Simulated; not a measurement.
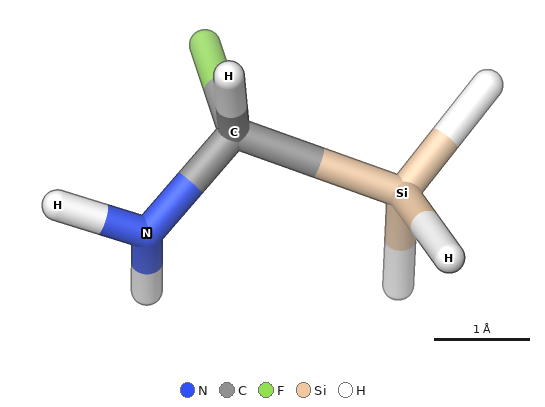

**Figure 1.** The input geometry (stick view, seen at a tilt). Bond lengths as drawn: C–F 1.42 Å, C–H 1.09 Å, C–N 1.40 Å, C–Si 1.91 Å, H–N 1.01 Å and H–Si 1.48 to 1.49 Å.

Geometry relaxation of CH6FNSi

System: CH6FNSi.
Method: PBE/def2-SVP, RKS.

The geometry comes from this level: PBE0-D4/def2-TZVP. Figures and captions count atoms from 1; the log counts them from 0 in places.

Log
```
The last accepted step is kept in runs//last_step.txt (removed where the run ends without a failure and the disk answers)
Functional definition: PBE
  name "PBE"
  parameter kappa = 0.804
  parameter beta = 0.06672455060314922
  exchange = pbe_x(kappa = kappa, mu = beta*pi^2/3)
  correlation = pbe_c(beta = beta)
1022 factors; their error is unknown
mean field evaluation 1: about -13195.9681 eV, gradient 5.4e1 eV
mean field evaluation 2: about -13183.8161 eV, gradient 8.8e1 eV
mean field evaluation 4: about -13202.2028 eV, gradient 7.6e0 eV
mean field evaluation 8: about -13202.2966 eV, gradient 1.4e-1 eV
mean field evaluation 16: about -13202.2221 eV, gradient 9.7e-5 eV
mean field -13202.22214760 eV, -485.1727151369 hartree, gradient 1.7e-5 eV, S^2 0.000000; 0 other end points of the search recorded, 0 dependent functions left out
the calculation of the forces begins
reference -13202.22218039 eV, -485.1727163418 hartree; 21, 21 occupied and 69, 69 virtual orbitals, 1022 factors
relax step   1: F+E_penalty+E_count = -13202.22214760 eV  Δ(F+E_penalty+E_count) = +0.000e0 eV  max|allowed force component| = 7.218e-1 eV/Å  Δτ_max = 0.0000 Å  (27 SCF iters, accepted)
these checks for a lower state are left out or cut short: starts, cluster_reference, orbital_swaps, neighbouring_geometries, increment
1022 factors; their error is unknown
mean field -13202.25518371 eV, -485.1739291915 hartree, gradient 1.9e-5 eV, S^2 0.000000; 0 other end points of the search recorded, 0 dependent functions left out
the calculation of the forces begins
reference -13202.25521671 eV, -485.1739304041 hartree; 21, 21 occupied and 69, 69 virtual orbitals, 1022 factors
relax step   2: F+E_penalty+E_count = -13202.25518371 eV  Δ(F+E_penalty+E_count) = -3.304e-2 eV  max|allowed force component| = 2.505e-1 eV/Å  Δτ_max = 0.0275 Å  (29 SCF iters, accepted)
these checks for a lower state are left out or cut short: starts, cluster_reference, orbital_swaps, neighbouring_geometries, increment
1022 factors; their error is unknown
mean field evaluation 32: about -13202.2590 eV, gradient 1.9e-5 eV
mean field -13202.25904758 eV, -485.1740711859 hartree, gradient 1.9e-5 eV, S^2 0.000000; 0 other end points of the search recorded, 0 dependent functions left out
the calculation of the forces begins
reference -13202.25908065 eV, -485.1740724015 hartree; 21, 21 occupied and 69, 69 virtual orbitals, 1022 factors
relax step   3: F+E_penalty+E_count = -13202.25904758 eV  Δ(F+E_penalty+E_count) = -3.864e-3 eV  max|allowed force component| = 4.175e-2 eV/Å  Δτ_max = 0.0138 Å  (30 SCF iters, accepted)
these checks for a lower state are left out or cut short: starts, cluster_reference, orbital_swaps, neighbouring_geometries, increment
1022 factors; their error is unknown
mean field -13202.25816847 eV, -485.1740388795 hartree, gradient 2.0e-5 eV, S^2 0.000000; 0 other end points of the search recorded, 0 dependent functions left out
the calculation of the forces begins
reference -13202.25820152 eV, -485.1740400939 hartree; 21, 21 occupied and 69, 69 virtual orbitals, 1022 factors
relax step   4: F+E_penalty+E_count = -13202.25816847 eV  Δ(F+E_penalty+E_count) = +8.791e-4 eV  max|allowed force component| = 1.734e-1 eV/Å  Δτ_max = 0.0373 Å  (29 SCF iters, rejected (line search))
these checks for a lower state are left out or cut short: starts, cluster_reference, orbital_swaps, neighbouring_geometries, increment
1022 factors; their error is unknown
mean field -13202.25955268 eV, -485.1740897479 hartree, gradient 2.0e-5 eV, S^2 0.000000; 0 other end points of the search recorded, 0 dependent functions left out
the calculation of the forces begins
reference -13202.25958576 eV, -485.1740909637 hartree; 21, 21 occupied and 69, 69 virtual orbitals, 1022 factors
relax step   5: F+E_penalty+E_count = -13202.25955268 eV  Δ(F+E_penalty+E_count) = -5.051e-4 eV  max|allowed force component| = 3.284e-2 eV/Å  Δτ_max = 0.0186 Å  (29 SCF iters, accepted)
these checks for a lower state are left out or cut short: starts, cluster_reference, orbital_swaps, neighbouring_geometries, increment
1022 factors; their error is unknown
mean field -13202.25988513 eV, -485.1741019653 hartree, gradient 2.0e-5 eV, S^2 0.000000; 0 other end points of the search recorded, 0 dependent functions left out
the calculation of the forces begins
reference -13202.25991822 eV, -485.1741031815 hartree; 21, 21 occupied and 69, 69 virtual orbitals, 1022 factors
relax step   6: F+E_penalty+E_count = -13202.25988513 eV  Δ(F+E_penalty+E_count) = -3.325e-4 eV  max|allowed force component| = 2.091e-2 eV/Å  Δτ_max = 0.0167 Å  (30 SCF iters, accepted)
these checks for a lower state are left out or cut short: starts, cluster_reference, orbital_swaps, neighbouring_geometries, increment
1022 factors; their error is unknown
mean field -13202.25998003 eV, -485.1741054531 hartree, gradient 2.0e-5 eV, S^2 0.000000; 0 other end points of the search recorded, 0 dependent functions left out
the calculation of the forces begins
reference -13202.26001315 eV, -485.1741066701 hartree; 21, 21 occupied and 69, 69 virtual orbitals, 1022 factors
relax step   7: F+E_penalty+E_count = -13202.25998003 eV  Δ(F+E_penalty+E_count) = -9.491e-5 eV  max|allowed force component| = 3.340e-2 eV/Å  Δτ_max = 0.0085 Å  (31 SCF iters, accepted)
these checks for a lower state are left out or cut short: starts, cluster_reference, orbital_swaps, neighbouring_geometries, increment
1022 factors; their error is unknown
mean field evaluation 64: about -13202.2600 eV, gradient 1.0e-4 eV
mean field -13202.26000605 eV, -485.1741064090 hartree, gradient 2.0e-5 eV, S^2 0.000000; 0 other end points of the search recorded, 0 dependent functions left out
the calculation of the forces begins
reference -13202.26003917 eV, -485.1741076263 hartree; 21, 21 occupied and 69, 69 virtual orbitals, 1022 factors
relax step   8: F+E_penalty+E_count = -13202.26000605 eV  Δ(F+E_penalty+E_count) = -2.601e-5 eV  max|allowed force component| = 6.426e-3 eV/Å  Δτ_max = 0.0035 Å  (31 SCF iters, accepted)
these checks for a lower state are left out or cut short: starts, cluster_reference, orbital_swaps, neighbouring_geometries, increment
1022 factors; their error is unknown
mean field -13202.26001546 eV, -485.1741067550 hartree, gradient 8.2e-6 eV, S^2 0.000000; 0 other end points of the search recorded, 0 dependent functions left out
the calculation of the forces begins
reference -13202.26004859 eV, -485.1741079723 hartree; 21, 21 occupied and 69, 69 virtual orbitals, 1022 factors
relax step   9: F+E_penalty+E_count = -13202.26001546 eV  Δ(F+E_penalty+E_count) = -9.416e-6 eV  max|allowed force component| = 3.382e-3 eV/Å  Δτ_max = 0.0021 Å  (22 SCF iters, accepted)
these checks for a lower state are left out or cut short: starts, cluster_reference, orbital_swaps, neighbouring_geometries, increment
1022 factors; their error is unknown
mean field -13202.26001653 eV, -485.1741067943 hartree, gradient 4.7e-5 eV, S^2 0.000000; 0 other end points of the search recorded, 0 dependent functions left out
the calculation of the forces begins
reference -13202.26004966 eV, -485.1741080116 hartree; 21, 21 occupied and 69, 69 virtual orbitals, 1022 factors
relax step  10: F+E_penalty+E_count = -13202.26001653 eV  Δ(F+E_penalty+E_count) = -1.068e-6 eV  max|allowed force component| = 1.103e-3 eV/Å  Δτ_max = 0.0007 Å  (19 SCF iters, accepted)
1022 factors; their error is unknown
mean field evaluation 96: about -13202.2600 eV, gradient 1.9e-5 eV
```

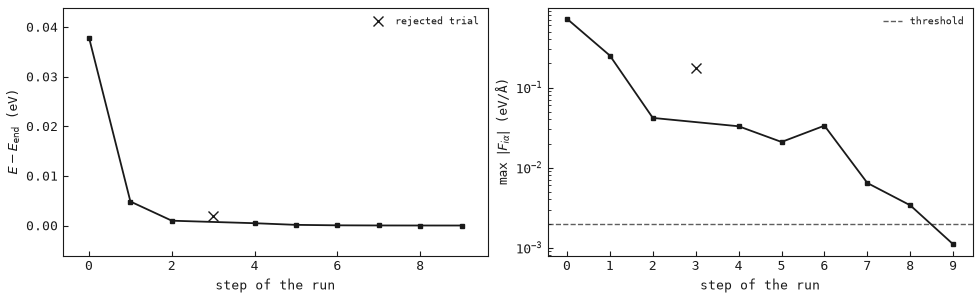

**Figure 2.** Progress of the relaxation, step by step (the first geometry is step 0 here and step 1 in the log).

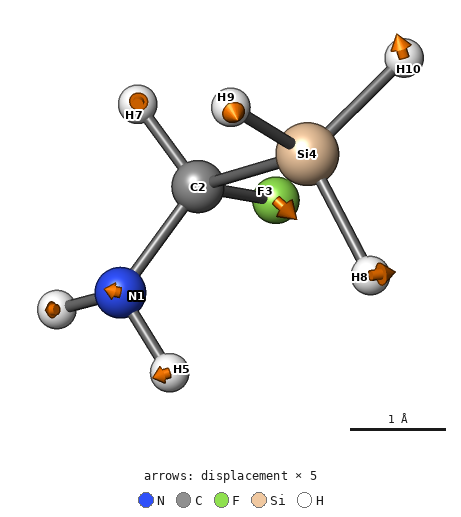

**Figure 3.** The starting structure with the displacements as orange arrows, magnified 5 times (ball-and-stick view, seen at a tilt). The two geometries are laid on each other by the best rigid fit. The atom that moves furthest after the best rigid fit is F3 (0.064 Å). By element the largest moves are F 0.064 Å, H 0.063 Å, N 0.038 Å, C 0.013 Å, Si 0.010 Å. Distances before and after: C2–H7 1.095 → 1.113 Å, Si4–H10 1.484 → 1.502 Å, Si4–H8 1.488 → 1.506 Å, C2–Si4 1.905 → 1.922 Å. The energy falls by 0.038 eV in 9 geometry steps. The largest force component goes from 0.72 to 0.0011 eV/Å. The line search rejected the trial step at point 3 (counted from 0) and went back. (Atoms are counted from 1 in the order of the input.)

```
mean field -13202.26001653 eV, -485.1741067943 hartree, gradient 4.7e-5 eV, S^2 0.000000; 1 other end points of the search recorded, 0 dependent functions left out
the calculation of the forces begins
reference -13202.26004966 eV, -485.1741080116 hartree; 21, 21 occupied and 69, 69 virtual orbitals, 1022 factors
Total energy: -13202.26004966 eV, -485.1741080116 hartree
Atom 0 at    -0.717250     1.138732    -0.666717 Å, force     0.000566    -0.000052    -0.000492 eV/Å
Atom 1 at     0.453961     0.484806    -0.226848 Å, force    -0.000907     0.001103     0.000852 eV/Å
Atom 2 at     1.281644    -0.011542    -1.292933 Å, force     0.000460    -0.000001     0.000117 eV/Å
Atom 3 at     0.046574    -1.041066     0.868435 Å, force    -0.000270    -0.000933    -0.000632 eV/Å
Atom 4 at    -1.338019     0.524709    -1.206095 Å, force     0.000330     0.000348     0.000404 eV/Å
Atom 5 at    -0.527471     1.984256    -1.218255 Å, force    -0.000149    -0.000368     0.000213 eV/Å
Atom 6 at     1.087916     1.214257     0.326147 Å, force     0.000075    -0.000052    -0.001004 eV/Å
Atom 7 at    -0.903413    -1.914336     0.092823 Å, force     0.000114    -0.000210     0.000403 eV/Å
Atom 8 at    -0.602031    -0.620930     2.158792 Å, force    -0.000140     0.000059     0.000268 eV/Å
Atom 9 at     1.301089    -1.810086     1.167552 Å, force    -0.000078     0.000106    -0.000128 eV/Å
Dipole moment:    -0.186232     0.218403    -0.041126 e Å
```

Trajectory as extended XYZ (Å, eV, eV/Å), 10 frames, from step=1 to step=10
```
10
Properties=species:S:1:pos:R:3:forces:R:3 step=1 energy=-13202.22215
N    -0.7093    1.1062   -0.6837   -0.0769   0.0244   0.7218
C     0.4555    0.4785   -0.2153   -0.1874  -0.1190  -0.3048
F     1.3098    0.0392   -1.2663    0.3114  -0.2559  -0.2805
Si    0.0435   -1.0402    0.8587    0.0351   0.1071  -0.0177
H    -1.3146    0.4922   -1.2103   -0.3889  -0.3755  -0.3775
H    -0.5336    1.9535   -1.2067    0.0889   0.5451  -0.3571
H     1.0509    1.2062    0.3454    0.3022   0.4086   0.3906
H    -0.9423   -1.8721    0.1176   -0.1954  -0.1923  -0.1632
H    -0.5511   -0.5888    2.1424   -0.1426   0.0523   0.3146
H     1.2742   -1.8259    1.1211    0.2537  -0.1949   0.0736
10
Properties=species:S:1:pos:R:3:forces:R:3 step=2 energy=-13202.25518
N    -0.7147    1.1149   -0.6847   -0.0047   0.0188   0.2505
C     0.4589    0.4835   -0.2265   -0.0750  -0.0076  -0.0422
F     1.3164    0.0223   -1.2756    0.0887  -0.0836  -0.0989
Si    0.0461   -1.0363    0.8635   -0.0041  -0.0393   0.0120
H    -1.3258    0.4971   -1.2213   -0.0918  -0.0925  -0.1256
H    -0.5414    1.9740   -1.2105    0.0136   0.1375  -0.1237
H     1.0616    1.2161    0.3461    0.0920   0.1357   0.0855
H    -0.9391   -1.8835    0.1124   -0.0546  -0.0514  -0.0470
H    -0.5604   -0.6027    2.1642   -0.0402   0.0238   0.0708
H     1.2813   -1.8368    1.1353    0.0761  -0.0415   0.0184
10
Properties=species:S:1:pos:R:3:forces:R:3 step=3 energy=-13202.25905
N    -0.7167    1.1216   -0.6792   -0.0093   0.0222   0.0418
C     0.4596    0.4868   -0.2264   -0.0215   0.0123   0.0293
F     1.3110    0.0108   -1.2791    0.0174  -0.0143  -0.0318
Si    0.0461   -1.0400    0.8653    0.0048  -0.0104   0.0159
H    -1.3281    0.5015   -1.2214    0.0109   0.0067  -0.0186
H    -0.5418    1.9802   -1.2144   -0.0022  -0.0124  -0.0197
H     1.0708    1.2253    0.3413   -0.0029  -0.0117  -0.0117
H    -0.9366   -1.8936    0.1067    0.0136   0.0085  -0.0002
H    -0.5705   -0.6069    2.1675   -0.0024  -0.0089  -0.0047
H     1.2892   -1.8368    1.1426   -0.0084   0.0079  -0.0002
10
Properties=species:S:1:pos:R:3:forces:R:3 step=4 energy=-13202.25817 accepted=F
N    -0.7230    1.1352   -0.6614   -0.0303  -0.0346  -0.0747
C     0.4513    0.4867   -0.2277    0.1734  -0.0229   0.0959
F     1.2807    0.0010   -1.2985   -0.0416  -0.0011   0.0370
Si    0.0475   -1.0363    0.8717   -0.0217  -0.0562  -0.0486
H    -1.3189    0.5093   -1.2161   -0.0537   0.0419   0.0071
H    -0.5301    1.9775   -1.2164   -0.0156   0.0335  -0.0126
H     1.0864    1.2113    0.3307   -0.0169   0.0301  -0.0181
H    -0.9113   -1.8980    0.0937   -0.0037  -0.0164   0.0120
H    -0.5957   -0.6193    2.1654    0.0073   0.0144  -0.0008
H     1.2962   -1.8185    1.1615    0.0028   0.0113   0.0029
10
Properties=species:S:1:pos:R:3:forces:R:3 step=5 energy=-13202.25955
N    -0.7171    1.1330   -0.6736    0.0018  -0.0284   0.0328
C     0.4564    0.4881   -0.2240   -0.0217   0.0247  -0.0156
F     1.2982    0.0066   -1.2843    0.0071  -0.0171   0.0002
Si    0.0463   -1.0416    0.8665   -0.0028   0.0106   0.0061
H    -1.3340    0.5106   -1.2078    0.0064   0.0107  -0.0126
H    -0.5323    1.9765   -1.2300    0.0067  -0.0045   0.0087
H     1.0775    1.2207    0.3396    0.0019  -0.0012  -0.0108
H    -0.9237   -1.9015    0.1003    0.0054   0.0023  -0.0028
H    -0.5820   -0.6159    2.1652   -0.0031  -0.0053  -0.0017
H     1.2938   -1.8278    1.1511   -0.0018   0.0082  -0.0043
10
Properties=species:S:1:pos:R:3:forces:R:3 step=6 energy=-13202.25988
N    -0.7184    1.1360   -0.6674    0.0101   0.0015  -0.0181
C     0.4548    0.4864   -0.2250   -0.0074  -0.0070   0.0095
F     1.2872   -0.0051   -1.2892   -0.0068  -0.0001   0.0042
Si    0.0442   -1.0405    0.8684    0.0209   0.0030  -0.0047
H    -1.3327    0.5174   -1.2094   -0.0026   0.0073   0.0035
H    -0.5284    1.9795   -1.2223   -0.0047   0.0023   0.0045
H     1.0849    1.2168    0.3315   -0.0060  -0.0009  -0.0044
H    -0.9132   -1.9086    0.0959    0.0017   0.0027   0.0013
H    -0.5944   -0.6201    2.1638   -0.0014  -0.0015  -0.0034
H     1.2991   -1.8130    1.1565   -0.0039  -0.0072   0.0076
10
Properties=species:S:1:pos:R:3:forces:R:3 step=7 energy=-13202.25998
N    -0.7173    1.1376   -0.6676   -0.0146  -0.0075  -0.0109
C     0.4538    0.4841   -0.2267    0.0107   0.0334   0.0040
F     1.2842   -0.0084   -1.2918   -0.0002  -0.0090  -0.0015
Si    0.0464   -1.0414    0.8687    0.0003  -0.0063  -0.0003
H    -1.3365    0.5233   -1.2088    0.0019   0.0043   0.0032
H    -0.5274    1.9837   -1.2186    0.0007  -0.0052   0.0047
H     1.0849    1.2157    0.3272    0.0023  -0.0113   0.0023
H    -0.9071   -1.9126    0.0947    0.0019  -0.0002   0.0021
H    -0.5983   -0.6205    2.1609   -0.0002   0.0004  -0.0027
H     1.3004   -1.8127    1.1650   -0.0027   0.0013  -0.0010
10
Properties=species:S:1:pos:R:3:forces:R:3 step=8 energy=-13202.26001
N    -0.7178    1.1383   -0.6666    0.0041  -0.0003  -0.0051
C     0.4540    0.4851   -0.2268   -0.0017  -0.0014   0.0041
F     1.2820   -0.0105   -1.2927    0.0024   0.0014  -0.0031
Si    0.0471   -1.0409    0.8682   -0.0064  -0.0047   0.0031
H    -1.3369    0.5240   -1.2076    0.0002   0.0000   0.0033
H    -0.5279    1.9840   -1.2180   -0.0007   0.0008   0.0013
H     1.0873    1.2148    0.3268   -0.0007   0.0002  -0.0028
H    -0.9043   -1.9139    0.0940    0.0003   0.0007  -0.0019
H    -0.6009   -0.6201    2.1587    0.0010   0.0001   0.0017
H     1.3004   -1.8121    1.1669    0.0015   0.0032  -0.0006
10
Properties=species:S:1:pos:R:3:forces:R:3 step=9 energy=-13202.26001
N    -0.7172    1.1387   -0.6667    0.0014  -0.0005   0.0014
C     0.4541    0.4847   -0.2269   -0.0027   0.0034  -0.0020
F     1.2818   -0.0112   -1.2932    0.0001  -0.0003   0.0019
Si    0.0464   -1.0412    0.8683    0.0014  -0.0006   0.0012
H    -1.3378    0.5247   -1.2061   -0.0017  -0.0012  -0.0013
H    -0.5275    1.9843   -1.2181    0.0004   0.0006  -0.0002
H     1.0878    1.2144    0.3262    0.0011  -0.0018  -0.0003
H    -0.9036   -1.9149    0.0932   -0.0001   0.0007  -0.0005
H    -0.6020   -0.6207    2.1587    0.0000  -0.0002  -0.0003
H     1.3010   -1.8101    1.1675    0.0001  -0.0001   0.0001
10
Properties=species:S:1:pos:R:3:forces:R:3 step=10 energy=-13202.26002
N    -0.7173    1.1387   -0.6667    0.0006  -0.0001  -0.0005
C     0.4540    0.4848   -0.2268   -0.0009   0.0011   0.0009
F     1.2816   -0.0115   -1.2929    0.0005   0.0000   0.0001
Si    0.0466   -1.0411    0.8684   -0.0003  -0.0009  -0.0006
H    -1.3380    0.5247   -1.2061    0.0003   0.0003   0.0004
H    -0.5275    1.9843   -1.2183   -0.0001  -0.0004   0.0002
H     1.0879    1.2143    0.3261    0.0001  -0.0001  -0.0010
H    -0.9034   -1.9143    0.0928    0.0001  -0.0002   0.0004
H    -0.6020   -0.6209    2.1588   -0.0001   0.0001   0.0003
H     1.3011   -1.8101    1.1676   -0.0001   0.0001  -0.0001
```

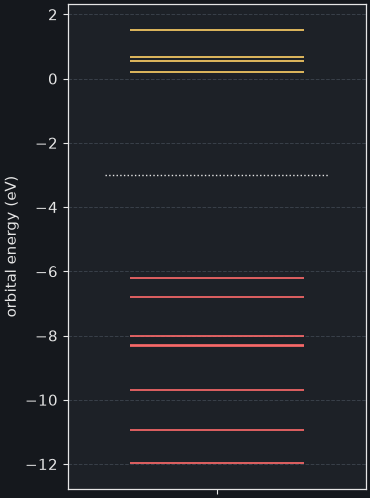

**Figure 4.** Orbital energies near the frontier; the dotted line parts filled from empty levels, and levels within 0.02 eV of each other stand side by side. Highest filled −6.22 eV, lowest empty 0.20 eV, 6.42 eV apart.

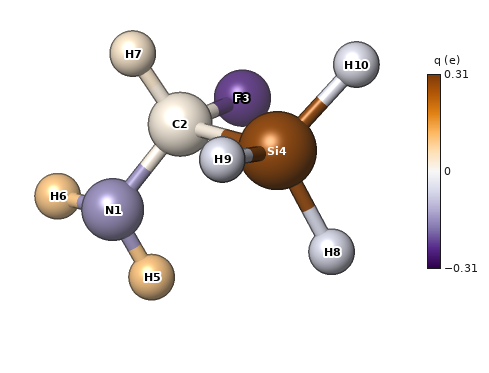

**Figure 5.** Mulliken charges, as the colour of each atom (ball-and-stick view, seen at a tilt; atoms are numbered from 1 in the order of the input; Mulliken charges depend strongly on the basis). By element: N −0.17, C +0.03, F −0.26, Si +0.29 and H −0.06 to +0.11 e.

This output came from the following input.

The input
```yaml
crystal:
  periodic: [false, false, false]
  atoms:
    - {symbol: N, position_ang: [-0.709300, 1.106200, -0.683700]}
    - {symbol: C, position_ang: [0.455500, 0.478500, -0.215300]}
    - {symbol: F, position_ang: [1.309800, 0.039200, -1.266300]}
    - {symbol: Si, position_ang: [0.043500, -1.040200, 0.858700]}
    - {symbol: H, position_ang: [-1.314600, 0.492200, -1.210300]}
    - {symbol: H, position_ang: [-0.533600, 1.953500, -1.206700]}
    - {symbol: H, position_ang: [1.050900, 1.206200, 0.345400]}
    - {symbol: H, position_ang: [-0.942300, -1.872100, 0.117600]}
    - {symbol: H, position_ang: [-0.551100, -0.588800, 2.142400]}
    - {symbol: H, position_ang: [1.274200, -1.825900, 1.121100]}
basis:
  gaussian: {orbitals: def2-SVP}
relax: {f_tol: 0.002}
hamiltonian: {xc: pbe}
output: {orbitals: {seedname: orbitals}}
```

Launch command:
```bash
dft run input.yaml --threads 1 --pin off --max-ram 3480MiB --events-out events.jsonl --progress --plain --runs-dir runs
```

Summary

| quantity | value |
| --- | --- |
| outcome | converged |
| total energy | −485.174108 hartree |
| basis functions | 90 |
| largest force | 0.002 eV/Å |
| SCF solution under orbital rotations | stable |
| HOMO | −6.22 eV |
| LUMO | 0.20 eV |
| dipole moment | 1.39 D |
| hardware | 1 thread of AMD EPYC (Zen 5), 16 GiB of memory available, shared host |
| wall time | 11 s |
| peak memory | 0.16 GiB |
